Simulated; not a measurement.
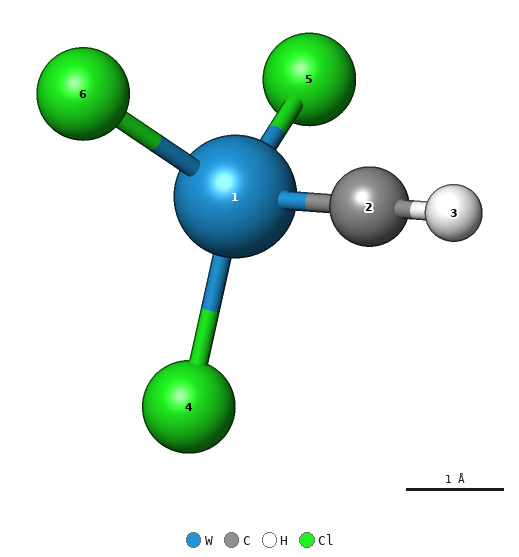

**Figure 1.** The structure (ball-and-stick view, seen at a tilt; atoms are numbered from 1 in the order of the input). Sticks mark near contacts.

CHCl3W: single-point calculation

The run: single-point calculation of CHCl3W (W(CH)Cl3), multiplicity 2. Method and program: UKS PBE-d4/def2-mTZVP.

The geometry comes from this level: PBE-D4/def2-SVP.

## Input
```yaml
crystal:
  periodic: [false, false, false]
  atoms:
    - {symbol: W, position_ang: [-0.006704, -0.003262, -0.495391]}
    - {symbol: C, position_ang: [0.017132, 0.008234, 1.257345]}
    - {symbol: H, position_ang: [0.032194, 0.015523, 2.357707]}
    - {symbol: Cl, position_ang: [2.201925, -0.001738, -1.070106]}
    - {symbol: Cl, position_ang: [-1.126844, 1.909830, -1.037301]}
    - {symbol: Cl, position_ang: [-1.117703, -1.928578, -1.012264]}
basis:
  gaussian: {orbitals: def2-mTZVP, point_charges: [{charge: 1.00, position_ang: [6.987, -0.557, 0.090]}]}
magnetization: {spin_polarized: true, initial_magnetization: 1}
hamiltonian: {xc: {name: PBE}, dispersion: d4}
scf: {omitted_lower_state_checks: [starts]}
```

Hardware: 4 threads of Arm Neoverse V2, 23 GiB of memory available, shared host.

Run as:
```bash
dft run in.yaml --threads 4 --pin off --events-out ev --progress --plain --max-ram 3916MiB
```

## Log
```
Error: a molecule whose nuclei and cores have a total charge of 72 cannot have a net charge of 0 together with 1 unpaired electrons
```

## What the run reported

```json
{"quantity": "outcome", "value": "refused by the program"}
```

## Diagnosis

The input was spoiled on purpose: the charge and multiplicity don't fit the number of electrons. The program refused the input: “a molecule whose nuclei and cores have a total charge of 72 cannot have a net charge of 0 together with 1 unpaired electrons”

The run behind this (6 atoms in its input) lasted 0.05 s of wall time on 4 threads of Arm Neoverse V2. The machine was shared with other jobs. The program was a development build.
